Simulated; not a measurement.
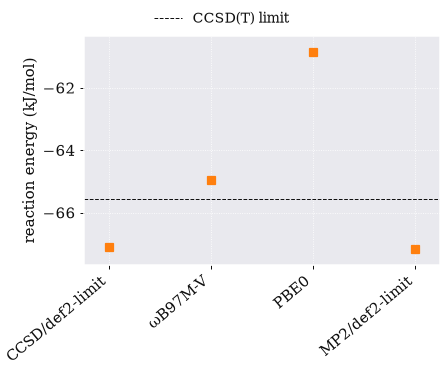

Electronic reaction energy of CH₃ClFISi (FC(I)[SiH2]Cl) + BSiNH₆ (BN[SiH3]) → BSi₂NH₇Cl (BN([SiH3])[SiH2]Cl) + CH₂FI (FCI) (SMILES in brackets) at several levels (functionals in def2-TZVPP unless a basis is named), isolated molecules at PBE0-D4 triple-zeta geometries, minima by their frequencies, no zero-point or thermal terms. The line is frozen-core CCSD(T) at the basis limit (MP2 extrapolated from triple and quadruple zeta, plus CCSD(T) less MP2 in a smaller set). No dispersion term is added to PBE0. Core potentials past Kr.

**What do zero-point energy and temperature add?**

Zero-point change 2.4 kJ/mol; at 298.15 K and 1 bar the CCSD(T) limit plus thermal terms gives an enthalpy of reaction of −63.8 and a free energy of −64.1 kJ/mol (harmonic PBE0-D4 modes, ideal gas).

**What range do the values span, the line included?**

From −67.2 kJ/mol (MP2/def2-limit) to −60.8 kJ/mol (PBE0).

Known limits of this run: outer-core shells are correlated without core-valence functions, which makes the correlated values less sure; spin-orbit coupling is left out, and with I it can shift these values; one conformer of each flexible molecule.
